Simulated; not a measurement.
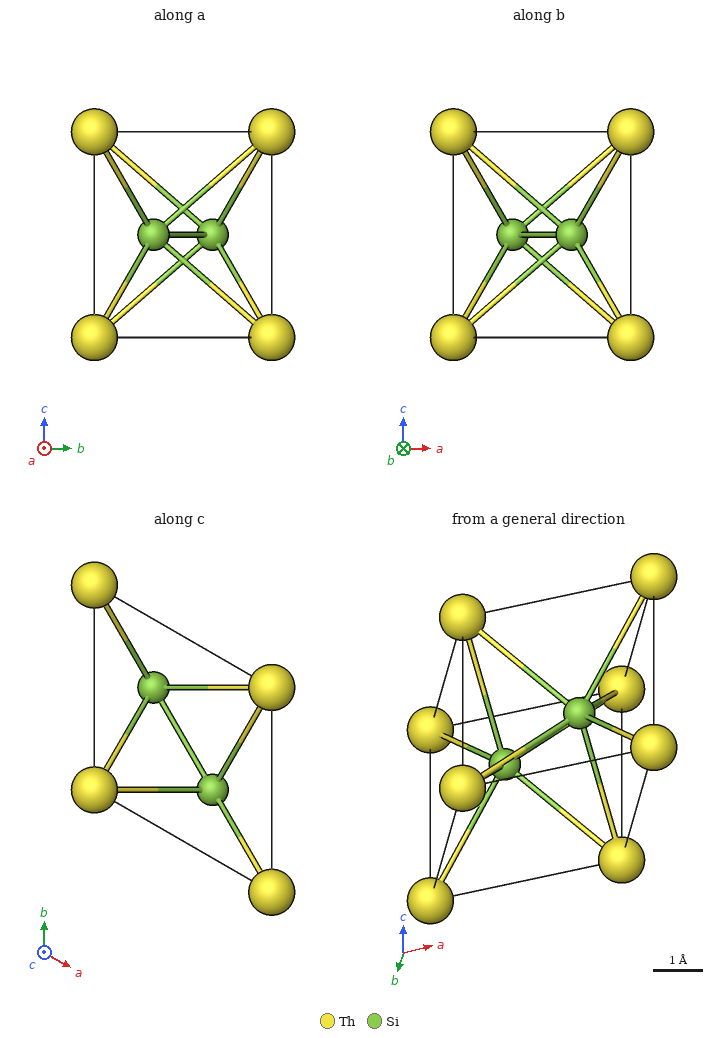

Drawn in the ball-and-stick manner and seen along the a axis, along the b axis, along the c axis and from a general direction. The frame is the conventional unit cell; atoms at its boundary are shown with their periodic copies.

The box has a = 4.23 Å, b = 4.23 Å, c = 4.25 Å, α = 90.00°, β = 90.00°, γ = 120.00°.

Bonding distances used: Si–Si up to 2.58 Å, Si–Th up to 4.08 Å (cut-off distances).

**Which compound is drawn?**

ThSi2. The cell holds 1 Th, 2 Si, counting shared atoms by their share.

**What is the Hermann-Mauguin symbol of the space group?**

P6/mmm (No. 191), with Th on 1a and Si on 2d.

**What is the name of this structure type?**

AlB₂ type.

**In how many dimensions do the bonds extend?**

The bonds build a three-dimensional framework.

It goes back to a structure type known for this compound. It was relaxed with the program, DFT PBE, scalar-relativistic, plane waves, PAW under a constraint or pressure on the cell, so some stress remains.

At this level of theory the cell isn't at rest (stretched, at -7 GPa), so its distances can differ from those at equilibrium, the more so the softer the solid.

Timing: the PBE fixed-volume relaxation behind this (3 atoms in its input) took 3.8 s of wall time on 2 threads (processor not recorded). The program was a development build.
